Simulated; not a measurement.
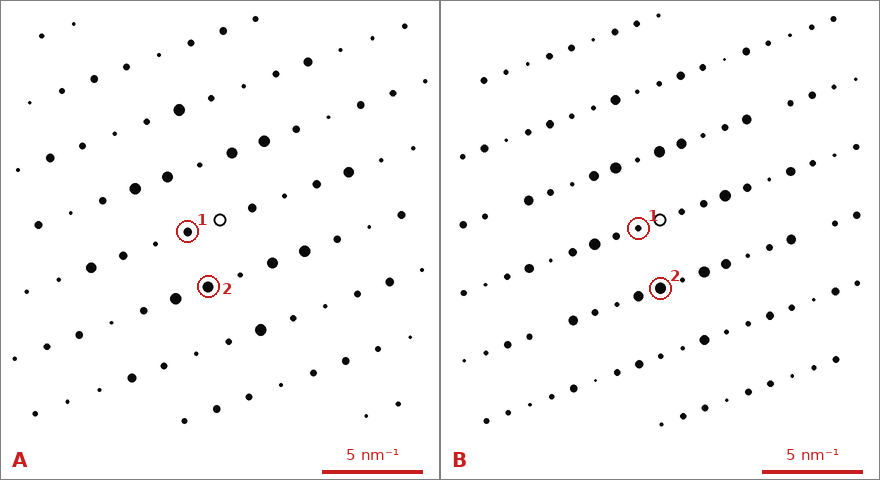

Kinematic electron diffraction patterns (300 kV, B = 0.5 Å², same scale) along [1-10] of the run's own cell, for the start and the end of one relaxation of Tl4Zn with DFT, PAW plane waves, pbe. k mesh 7×7×7. The start is a generated model structure, and the relaxation ends in the nearest stationary point of its symmetry, not necessarily the ground state. Spot 1 is 0 0 -1 and spot 2 is 1 1 0 in both.

Start structure:

```
CELL_PARAMETERS angstrom
0.00000 4.79624 0.00000
4.79624 0.00000 0.00000
2.39812 2.39812 -5.78581
ATOMIC_POSITIONS crystal
Zn 0.00000 0.00000 0.00000
Tl 0.75000 0.25000 0.50000
Tl 0.25000 0.75000 0.50000
Tl 0.38299 0.38299 0.23402
Tl 0.61701 0.61701 0.76598
```

Which pattern belongs to the start structure, and which to the relaxed one?

A is the start: its cell gives d(1) = 5.786 Å, d(2) = 2.926 Å and an angle of 59.6°. B is the relaxed structure, with d(1) = 8.550 Å (+47.8 %), d(2) = 2.920 Å (-0.2 %) and 70.0°.

Name reflections whose intensity changes strongly on relaxation.

1 1 -5 fades out of sight; 0 0 6 goes from 0.87 to 44 % of the strongest spot; 1 1 -3 goes from 0.28 to 12 % of the strongest spot; 1 1 -2 goes from 17 to 1.8 % of the strongest spot.

Summarise the relaxation behind the change.

The volume changed by +24.0 % to 33.00 Å³ an atom; with the mean shift removed, the atoms moved by up to 0.43 Å relative to the cell; the space group stayed I4/mmm (No. 139); the free energy fell by 350 meV an atom. Relaxed cell: a = 4.393 Å, b = 4.393 Å, c = 9.097 Å, α = 76.03°, β = 76.03°, γ = 90.00°.

The run behind this (5 atoms in its input) took 3.9 min of wall time on 2 threads of Arm Neoverse V1. Command: `dft run input.yaml --threads 2 --pin off --max-ram 3584MiB --backend cpu --events-out ev --progress --plain --runs-dir out`. The host was shared, and the program was a development build.
